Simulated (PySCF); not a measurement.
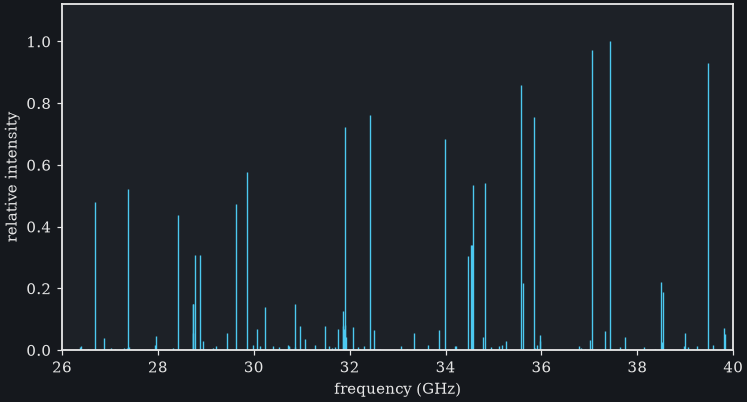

C₃H₁₀BN, SMILES CC(C)BN. Simulated rotational absorption lines between 26 and 40 GHz at 10 K: rigid rotor with the equilibrium constants and dipole of one optimised conformer (PBE0-D3(BJ)/def2-SVP, PySCF), commonest isotopes; no centrifugal distortion, hyperfine structure, internal rotation or nuclear-spin weights; lines within 1 MHz of each other are summed.

What are the rotational constants, and what kind of rotor is it?

Rotational constants A, B, C = 7.435, 3.185, 2.532 GHz; Ray's κ = −0.73, an asymmetric top on the prolate side.

Which dipole components drive the lines?

|μa|, |μb|, |μc| = 1.63, 0.06, 1.09 D; a-type lines carry 81 % of the intensity in this range.

Caveats: coarse grid, loose stop and no frequency check, small forces are noise and the end may be a saddle.

Run time: the PBE0-D3(BJ)/def2-SVP geometry optimisation behind this (15 atoms in its input) needed 48 s of wall time on one thread of Arm Neoverse N1, with a peak memory of 0.48 GiB. The host was shared with other jobs.
